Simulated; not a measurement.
# Quasiparticle gap of ZrSe2 (1T monolayer)

Wanted: the gap of ZrSe2 (1T monolayer) with a many-body correction, and the time that it takes.

Program: an electronic-structure code. Level of theory: PBEsol, then G0W0 on it, plane waves, PAW. Results are calculated unless marked as measured.

### 1. The starting structure

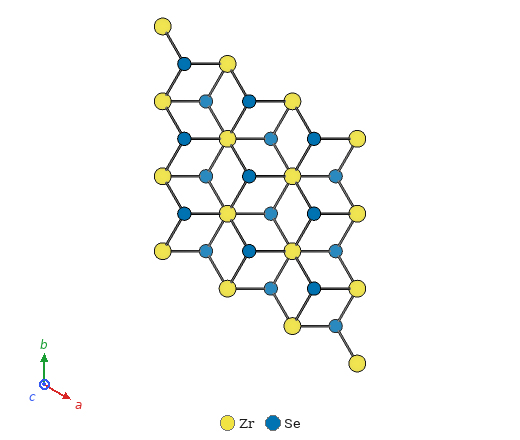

The starting structure, seen from above (zirconium yellow, selenium blue). 3×3×1 cells are drawn. Some periodic images of atoms are drawn too.

The cell holds 3 atoms: 1 Zr and 2 Se. Cell: a = 3.711 Å, b = 3.711 Å, c = 29.500 Å, α = 90.0°, β = 90.0°, γ = 120.0°. Vacuum lies along c.

The structure was relaxed with PBEsol-D3(BJ). The runs that relaxed it are not among those shown. The Coulomb interaction is cut off across the vacuum.

The logs state that the PAW files were generated under PBE.

### 2. Bands along the symmetry lines

Levels along a band path and on the mesh show where this functional puts the band edges.

This step: DFT, PBEsol, plane waves, PAW; PAW set soft_1.

input.yaml

```yaml
crystal:
  lattice:
    - [3.7111983336, 0.0, 0.0]
    - [-1.8555991668, 3.2139920354, 0.0]
    - [0.0, 0.0, 29.5]
  atoms:
    - { symbol: Zr, position: [0.0, 0.0, 0.5] }
    - { symbol: Se, position: [0.3333333333, 0.6666666667, 0.55371567] }
    - { symbol: Se, position: [0.6666666667, 0.3333333333, 0.44628433] }
  periodic: [true, true, false]
kpoints:
  mp_grid: { grid: [6, 6, 1] }
  band_path:
    path:
      - [0, 0, 0]
      - [0.5, 0, 0]
      - [0.3333333333333, 0.3333333333333, 0]
      - [0, 0, 0]
    npoints: 10
hamiltonian:
  xc: pbesol
  pseudopotentials: { kind: paw, paw: { folder: soft_1 }, xc_functional: pbe }
scf:
  occupations: { method: fermi_dirac, width: 0.02 }
  n_extra_bands: 5
output:
  eigenvalues: true
  write_density: true
  write_potential: true
  elf: true
  volumetric_format: npy
```

Started as:

```console
$ dft run input.yaml --threads 8 --pin off --max-ram 17510MiB --backend cpu --events-out ev --progress --plain --runs-dir out
```

Numbers of over 12 decimals in the logs are rounded to 6 here.

What it wrote:

```text
scf.n_extra_bands = 5 over 22 filled bands (N_el = 44.0): the run solves 27 bands
Engine: dft, aarch64-unknown-linux-gnu
Pseudopotentials: kind: paw
Pseudopotential: Zr, paw, valence charge 12, recommended cutoff 420 eV (normal), soft_1/Zr.paw
Pseudopotential: Se, paw, valence charge 16, recommended cutoff 420 eV (normal), soft_1/Se.paw
Functional definition: PBEsol
  exchange = pbesol_x
  correlation = pbesol_c
Crystal: 3 atoms, lattice volume = 351.869 Å³
Basis set: ecut = 420 eV, 6867 PW (Γ)
Bands: 27, of which v1, the nominal top of the filled ones, is band 22 counted from 1 (21 counted from 0)
Symmetry: 12 space group operations
Space group: P-3m1 (ITA 164), of the structure as read, at distance tolerance 7.1e-5 Å
k-points: 7 of 36
Non-local potential: Zr, projectors of the file, l = 0: 3, l = 1: 2, l = 2: 2, l = 3: 1
Non-local potential: Se, projectors of the file, l = 0: 2, l = 1: 2, l = 2: 3, l = 3: 1
PAW form: soft (Blöchl's): semilocal exchange-correlation on the pseudo side does not see the compensation charge
PAW frozen core: Zr, regenerated for the run's functional, and the local potential with it (the file was generated under x = pbe(κ = 0.804, μ = 0.219515), c = pbe(β = 0.066725))
PAW frozen core: Se, regenerated for the run's functional, and the local potential with it (the file was generated under x = pbe(κ = 0.804, μ = 0.219515), c = pbe(β = 0.066725))
PAW one-centre angular grid: Zr, 590 points (default); XC on 64 Gauss nodes
PAW one-centre angular grid: Se, 590 points (default); XC on 64 Gauss nodes
Initial density: superposition of atomic densities (neutral atoms: chi_scale 0, normalization atom)
Initial wavefunctions: pseudopotential atomic-orbital guess
Functional: x = pbesol(κ = 0.804, μ = 0.123457), c = pbesol(β = 0.046)
SCF iter   1: F=—  HF=-14981.542921 eV  |F-HF|=—  |Δ(HF+E_count)|=         —  Δρ=1.72e-2  dr2=1.60e0  ethr=3.10e-3  ⟨swp⟩=14.3  Hψ=1232  notcnv=0
preconditioner: auto → Resta (q_TF=auto, 1.929 Å⁻¹)  ε∞=1.9  [insulator: Δε(μ)=0.795 eV  Ē_g=8.465 eV  σ=0.020 eV  W_gap=1.00  n_scr=18 (ndim 8)  ℏωp=7.9 eV  f_vac=0.760  D(μ)=0.00/eV (n_scr^D=0)  ε∞_Penn≈1.9  vacuum switching on, ρ_ref=5.2e-3 e/Å³]
SCF iter   2: F=—  HF=-14981.059942 eV  |F-HF|=—  |Δ(HF+E_count)|=   4.83e-1  Δρ=6.85e-3  dr2=2.03e-1  ethr=3.10e-3  ⟨swp⟩=3.9  Hψ=409  notcnv=0  defer=6
SCF iter   3: F=—  HF=-14981.038912 eV  |F-HF|=—  |Δ(HF+E_count)|=   2.10e-2  Δρ=3.96e-3  dr2=1.12e-1  ethr=4.62e-4  ⟨swp⟩=3.6  Hψ=377  notcnv=0  defer=6
SCF iter   4: F=—  HF=-14981.023453 eV  |F-HF|=—  |Δ(HF+E_count)|=   1.55e-2  Δρ=1.64e-3  dr2=1.04e-2  ethr=2.54e-4  ⟨swp⟩=3.4  Hψ=292  notcnv=0  defer=6
SCF iter   5: F=—  HF=-14981.023325 eV  |F-HF|=—  |Δ(HF+E_count)|=   1.29e-4  Δρ=3.46e-4  dr2=3.52e-4  ethr=2.36e-5  ⟨swp⟩=3.3  Hψ=347  notcnv=0  defer=6
SCF iter   6: F=—  HF=-14981.023496 eV  |F-HF|=—  |Δ(HF+E_count)|=   1.72e-4  Δρ=1.18e-4  dr2=3.04e-5  ethr=7.99e-7  ⟨swp⟩=3.1  Hψ=394  notcnv=0  defer=6
SCF iter   7: F=—  HF=-14981.023511 eV  |F-HF|=—  |Δ(HF+E_count)|=   1.44e-5  Δρ=2.37e-5  dr2=3.59e-6  ethr=6.90e-8  ⟨swp⟩=2.9  Hψ=310  notcnv=0  defer=6
SCF iter   8: F=—  HF=-14981.023511 eV  |F-HF|=—  |Δ(HF+E_count)|=   1.01e-7  Δρ=9.32e-6  dr2=2.26e-7  ethr=8.16e-9  ⟨swp⟩=2.9  Hψ=273  notcnv=0  defer=6
SCF iter   9: F=-14981.023511 eV  HF=-14981.023511 eV  |F-HF|=1.38e-9  |Δ(HF+E_count)|=   7.23e-8  Δρ=2.16e-6  dr2=7.15e-9  ethr=2.27e-10  ⟨swp⟩=12.7  Hψ=684  notcnv=0
SCF 1 converged in 9 iterations: F = -14981.023511 eV  dr2 = 7.15e-9
  greatest PAW one-centre occupation: 1.000 electrons in one spin orbital (limit 2), on the Se atom at site 2 (counted from 0), in its partial waves of l = 2
NSCF: frozen V_eff on 31 k-points
WARN: The output density's exchange-correlation potential varies sharply where the density is thin. Do not read a vacuum level from v_tot or v_xc, or from such a field of the output density. On a cell that repeats whose density bears no net charge and no dipole along the vacuum's axis use v_es (v_loc + v_h of the components); under efield.dipole_correction with no amplitude use v_es + v_field, which holds any externa [...]
SCF converged after 9 iterations
Free energy (F): -14981.023511 eV
Harris-Foulkes:  -14981.023511 eV  (|F-HF|=1.38e-9)
Internal energy: -14981.023409 eV  (E = F + TS)
E sigma→0 (E₀):  -14981.023460 eV
Entropy (-TS):   -0.000102 eV (-0.034 meV/atom)
Fermi energy:    -5.341571 eV
--- Per-component energies (eV) ---
  E_band       = -1523.078001
  E_kinetic    = 538.670511
  E_local      = -90038.132825  (includes V_loc(G=0)·N_el)
  E_nonlocal   = -631.264129
  E_hartree    = 44722.434160
  E_xc         = -323.628644
  E_vxc        = -364.011356  (∫ρ·V_xc dr)
  E_paw        = -7081.915537  (= ΣΔE_a)
  E_vpaw       = -473.205454  (= ΣTr[D̂ρ^β])
  E_aug_tail   = -0.000769  (compensation charges beyond the density's cutoff)
  E_ewald      = 37830.631199
  E_core_change = 2.182625  (= ΣΔE_core)
  E_smearing   = -0.000102  (= −TS)
  E_closure    = -0.000000  (closes the sum)
  Σ components = -14981.023511   (vs F -14981.023511, Δ=0.00e0)
--- Band table (eV; the first three rows and the last of 7) ---
  k-point 0: bands = [... 18 lower, -8.0686, -6.8202, -5.4556, -5.4556, -4.4337, -4.4337, -3.9203, -0.9445, ... 1 higher]
  k-point 1: bands = [... 18 lower, -7.9491, -7.2053, -6.3376, -6.1916, -4.5154, -3.6166, -3.3779, -1.8471, ... 1 higher]
  k-point 2: bands = [... 18 lower, -8.4023, -7.9381, -6.7974, -6.5871, -5.0212, -2.9926, -2.7630, -1.1121, ... 1 higher]
  k-point 6: bands = [... 18 lower, -9.1310, -7.7740, -7.7740, -7.6357, -3.5866, -3.0686, -3.0686, -0.9549, ... 1 higher]
```

Run time: 2.1 s. Hardware: 8 threads of Arm Neoverse V1, shared host; peak memory 0.7 GiB; 14 s of CPU time.

In the SCF lines HF is the Harris–Foulkes energy and dr2 the Hartree energy of the density residual, in eV; the loop may stop once dr2 is under the threshold and the program's other checks hold. Hψ counts applications of the Hamiltonian.

Numbers from this step:

```
filled bands                    : 22
gap                             : 0.2362 eV
valence top at                  : Γ
conduction bottom at            : M
least direct gap                : 1.022 eV
cell height                     : 29.5 Å
thickness between outer atoms   : 3.169 Å
ionisation potential (top face) : 5.456 eV
electron affinity (top face)    : 5.219 eV
```

Over mesh and path the gap is 0.236 eV, from k = Γ to k = (0.500, 0.000, 0.000). The least direct gap found is 1.022 eV, at k = Γ. The program's warnings for this run: xc potential rough in thin density.

Electronic bands along the path, in eV, zero at the top of the highest nominally filled band:

```
point  band 19  band 20  band 21  band 22  band 23  band 24  band 25  band 26
    Γ    -2.61    -1.36     0.00     0.00     1.02     1.02     1.54     4.51
    M    -2.82    -2.60    -1.67    -1.10     0.24     2.68     3.10     4.87
    K    -3.68    -2.32    -2.32    -2.18     1.87     2.39     2.39     4.50
    Γ    -2.61    -1.36     0.00     0.00     1.02     1.02     1.54     4.51
```

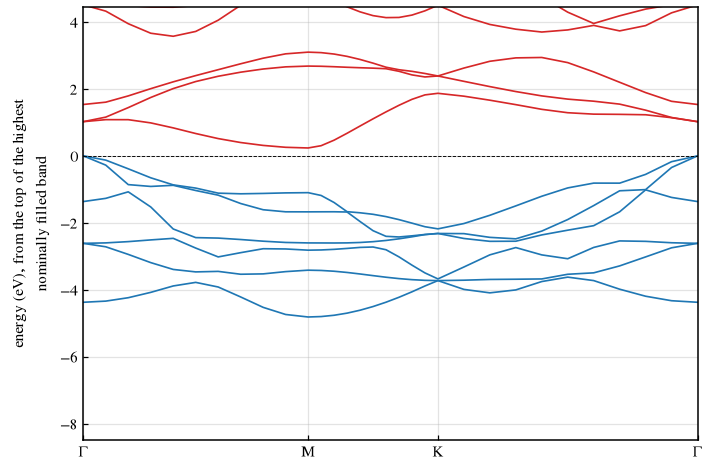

Electronic bands along the path; lines of filled and empty bands in two colours.

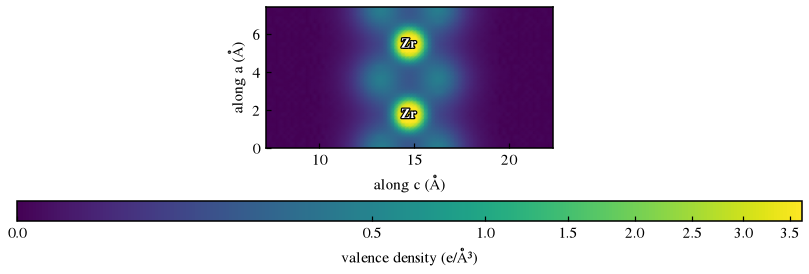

Valence density in the ca plane at fractional y = 0.000, with atoms of Zr within 0.2 Å of it. It is the smooth field of the valence electrons, not physical close to the nuclei. The map starts off the cell's origin, so that atoms lie inside it. The colour scale is stretched toward low values. The far vacuum is left out of the map.

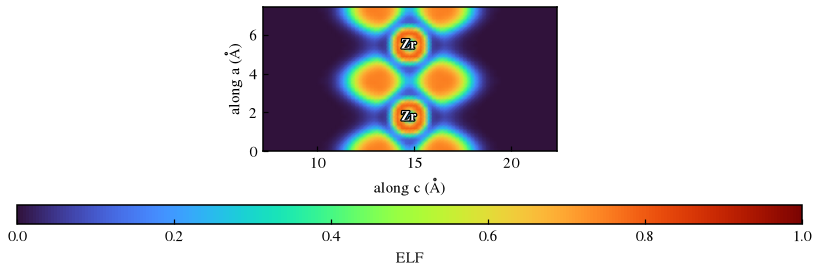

ELF in the ca plane at fractional y = 0.000, with atoms of Zr within 0.2 Å of it. It is the smooth field of the valence electrons, not physical close to the nuclei. The map starts off the cell's origin, so that atoms lie inside it. The far vacuum is left out of the map.

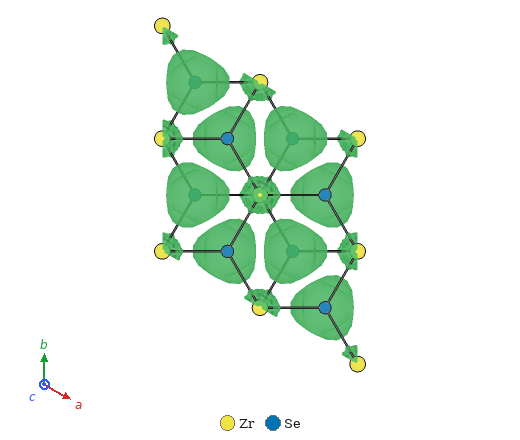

Surface of ELF = 0.78. 2×2×1 cells are drawn.

### 3. The quasiparticle correction

G0W0 replaces the xc potential by a self-energy built once from the orbitals of the start. Levels are corrected in the window of bands that the input names, at points of the mesh.

This step: G0W0 on PBEsol, plane waves, PAW; PAW set soft_1.

input.yaml, the sections that differ from step 2:

```yaml
kpoints:
  mp_grid: { grid: [6, 6, 1] }
scf:
  occupations: { method: fixed }
  convergence: { dr2_threshold: 1.0e-10 }
gw:
  n_empty_bands: 518
  ecut_chi: 75.0
  qp_bands: [v2, c2]
  qp_kpoints: band_edges
  screening: { model: contour_deformation }
# crystal, hamiltonian: as in step 2
# output: removed
```

What it wrote:

```text
[...]
Crystal: 3 atoms, lattice volume = 351.869 Å³
Basis set: ecut = 420 eV, 6867 PW (Γ)
Bands: 27, of which v1, the nominal top of the filled ones, is band 22 counted from 1 (21 counted from 0)
Symmetry: 12 space group operations
[...]
k-points: 7 of 36
[...]
SCF iter   1: F=—  HF=-14981.545618 eV  |F-HF|=—  |Δ(HF+E_count)|=         —  Δρ=1.72e-2  dr2=1.60e0  ethr=3.10e-3  ⟨swp⟩=6.7  Hψ=820  notcnv=0  defer=20
[...]
SCF iter  11: F=-14981.023496 eV  HF=-14981.023496 eV  |F-HF|=5.46e-11  |Δ(HF+E_count)|=  8.73e-11  Δρ=7.09e-8  dr2=1.95e-11  ethr=1.00e-12  ⟨swp⟩=16.3  Hψ=941  notcnv=0
SCF 1 converged in 11 iterations: F = -14981.023496 eV  dr2 = 1.95e-11
[...]
NSCF: frozen V_eff on 7 k-points
G₀W₀ screening: q 1/7
[... further progress lines ...]
SCF converged after 11 iterations
Free energy (F): -14981.023496 eV
[...]
Internal energy: -14981.023496 eV  (E = F + TS)
E sigma→0 (E₀):  -14981.023496 eV
Fermi energy:    -5.455421 eV
[...]
--- Band table (eV; the first three rows and the last of 7) ---
  k-point 0: bands = [... 18 lower, -8.0686, -6.8200, -5.4554, -5.4554, -4.4337, -4.4337, -3.9203, -0.9444, ... 1 higher]
  k-point 1: bands = [... 18 lower, -7.9490, -7.2052, -6.3375, -6.1915, -4.5154, -3.6166, -3.3779, -1.8471, ... 1 higher]
  k-point 2: bands = [... 18 lower, -8.4022, -7.9380, -6.7973, -6.5869, -5.0212, -2.9926, -2.7630, -1.1121, ... 1 higher]
  k-point 6: bands = [... 18 lower, -9.1309, -7.7739, -7.7739, -7.6355, -3.5867, -3.0686, -3.0686, -0.9549, ... 1 higher]
--- G₀W₀: contour deformation, 8 samples at zero and on the imaginary axis and 2 off it, 36 q-points, 518 empty bands' worth ---
  eigenvalues of the whole cell's RPA ε∞ on this k-mesh (on a slab, of 1 + 4πα/V) = 1.1708, 6.7983, 6.7983; static W/v taken at q = 0 is 0.363911
  bands read: the sum over 540 bands ends inside a degenerate multiplet in 1 slot, whose members it reads at an even weight; the widest, k=0: bands 540 to 541 (counted from 1) at 1/2 each
  gw.qp_kpoints: band_edges: 6 of 7 stored k-points solved, in 1 pass; an edge of the gap read off the rows below is read off those points alone
    valence top: of the k-points left out ik 6 came nearest to being solved in a further pass, in band 22 (counted from 1, as in the quasiparticle table): it holds the edge there only if its correction is more favourable than any solved in that band by at least 2.141 eV; those differ by 0.129 eV
    conduction bottom: of the k-points left out ik 6 came nearest to being solved in a further pass, in band 23 (counted from 1, as in the quasiparticle table): it holds the edge there only if its correction is more favourable than any solved in that band by at least 1.633 eV; those differ by 0.114 eV
    ik  band        ε_KS         Σx   Σc(E_QP)       V_xc       Z   E_QP_lin       E_QP  E_QP is
     0    21     -5.4554   -17.4914     1.3612   -15.8684  0.6869    -5.7217    -5.7173  root
     0    22     -5.4554   -17.4914     1.3612   -15.8684  0.6869    -5.7217    -5.7173  root
     0    23     -4.4337   -10.6533    -4.8294   -16.1041  0.6707    -3.7742    -3.8124  root
     0    24     -4.4337   -10.6533    -4.8294   -16.1041  0.6707    -3.7742    -3.8124  root
     1    21     -6.3375   -16.8339     1.8964   -14.5795  0.6735    -6.7061    -6.6955  root
     1    22     -6.1915   -16.7885     1.1579   -15.4083  0.6778    -6.4171    -6.4138  root
     1    23     -4.5154   -10.3827    -4.5664   -15.5146  0.6724    -3.9203    -3.9498  root
     1    24     -3.6166   -11.2210    -4.8447   -16.6315  0.6570    -3.0189    -3.0508  root
     2    21     -6.7973   -17.1342     2.0786   -14.7143  0.6583    -7.1478    -7.1385  root
     2    22     -6.5869   -17.2068     1.6965   -15.2056  0.6725    -6.8990    -6.8917  root
     2    23     -5.0212   -10.0563    -4.1998   -14.7754  0.6800    -4.4793    -4.5019  root
     2    24     -2.9926   -10.9453    -5.6947   -17.2804  0.6459    -2.3099    -2.3523  root
     3    21     -7.1275   -17.0563     2.2468   -14.4249  0.6552    -7.5258    -7.5121  root
     3    22     -6.5542   -17.4717     1.9192   -15.2063  0.6738    -6.9096    -6.9004  root
     3    23     -5.2194   -10.2503    -4.0042   -14.7614  0.6810    -4.6925    -4.7125  root
     3    24     -2.7730   -11.1096    -6.1329   -17.9390  0.6337    -2.0293    -2.0766  root
     4    21     -7.3576   -16.8168     1.7482   -14.8337  0.6554    -7.5959    -7.5924  root
     4    22     -6.4126   -17.3214     1.9671   -15.0110  0.6702    -6.7653    -6.7559  root
     4    23     -4.1663   -10.1995    -4.9435   -15.7164  0.6605    -3.5640    -3.5929  root
     4    24     -3.7600   -10.5311    -4.4211   -15.4519  0.6644    -3.2392    -3.2603  root
     5    21     -7.6796   -17.0745     2.1667   -14.6118  0.6468    -7.9825    -7.9756  root
     5    22     -7.1009   -17.2338     2.2149   -14.6672  0.6548    -7.4633    -7.4525  root
     5    23     -4.2918   -10.4961    -4.4131   -15.4209  0.6686    -3.7553    -3.7800  root
     5    24     -3.1161   -10.5177    -5.4013   -16.5164  0.6481    -2.4840    -2.5185  root
```

It took 2.5 min on 8 threads; peak memory 5.3 GiB; 19 min of CPU time.

This step gave:

```
bands summed                                    : 540
plane waves in the screening matrix             : 539
q-points in the mesh                            : 36
G0W0 gap over the corrected points              : 1.005 eV
k of the valence top                            : 0, 0, 0
k of the conduction bottom                      : 0, -0.5, 0
starting gap on the mesh                        : 0.2360 eV
Z at the valence top                            : 0.6869
Z at the conduction bottom                      : 0.6810
least direct G0W0 gap over the corrected points : 1.905 eV
```

Over 6 of 7 irreducible mesh points the G0W0 gap is 1.005 eV, from k = Γ to k = (0.000, -0.500, 0.000). The PBEsol gap of this run on the mesh is 0.236 eV. The two states that bound the G0W0 gap lie that far apart at the start, so the correction of the gap is 1.005 − 0.236 = +0.769 eV. The start of this run differs from the step before in occupations.

Labels follow the order of the start: v1 is the top filled band, c1 the lowest empty one; levels that stay degenerate share a row, the window can cut a multiplet, doubted levels are not marked in this list, bands outside the window were not corrected, and the list may be a part of the corrected levels. The levels before and after the correction (eV, zero at the valence-band top of each column):

```
           conduction bottom  valence top
Kohn-Sham               0.24         0.00
     G0W0               1.00         0.00
```

```
                   level  occupation  energy (eV)
Kohn-Sham        Γ v2-v1           2        0.000
Kohn-Sham        Γ c1-c2           0        1.022
Kohn-Sham  (0 -0.5 0) v2           2       -1.672
Kohn-Sham  (0 -0.5 0) v1           2       -1.099
Kohn-Sham  (0 -0.5 0) c1           0        0.236
Kohn-Sham  (0 -0.5 0) c2           0        2.682
     G0W0        Γ v2-v1           2        0.000
     G0W0        Γ c1-c2           0        1.905
     G0W0  (0 -0.5 0) v2           2       -1.795
     G0W0  (0 -0.5 0) v1           2       -1.183
     G0W0  (0 -0.5 0) c1           0        1.005
     G0W0  (0 -0.5 0) c2           0        3.641
```

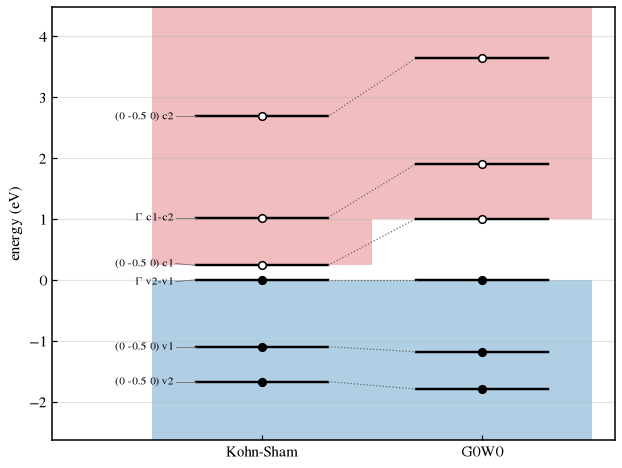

Levels before and after the correction. Shaded: valence and conduction bands. Filled marks are occupied levels, open marks empty ones.

The parts of the quasiparticle energy for the two states that bound the G0W0 gap, in eV on the run's own scale (QP = start + Σx + Σc − Vxc, with Σc at the quasiparticle energy):

```
             edge                       k  band   start       Σx      Σc      Vxc      Z      QP
      valence top                       Γ    21  −5.455  −17.491   1.361  −15.868  0.687  −5.717
conduction bottom  (0.000, -0.500, 0.000)    23  −5.219  −10.250  −4.004  −14.761  0.681  −4.713
```

(Part 1 of 2 ends here.)

[Paths, hosts, dates, memory and timing lines, banners, echoed tables and standing remarks are left out of the program output.]

[Logs are printed without paths, hosts, clocks, repeated set-up lines and the standing remarks that a program may print on its own settings, such as how far it seeks lower states.]

[Runs of the session that timed out or met a known fault of the program may be left out.]

[Cells called generated may have been cut or substituted from an entry of the Crystallography Open Database or the Materials Project.]

[Hosts, paths, dates, database ids (printed as entryN), source tags and the programs' standing remarks are cut or masked in the printed files.]
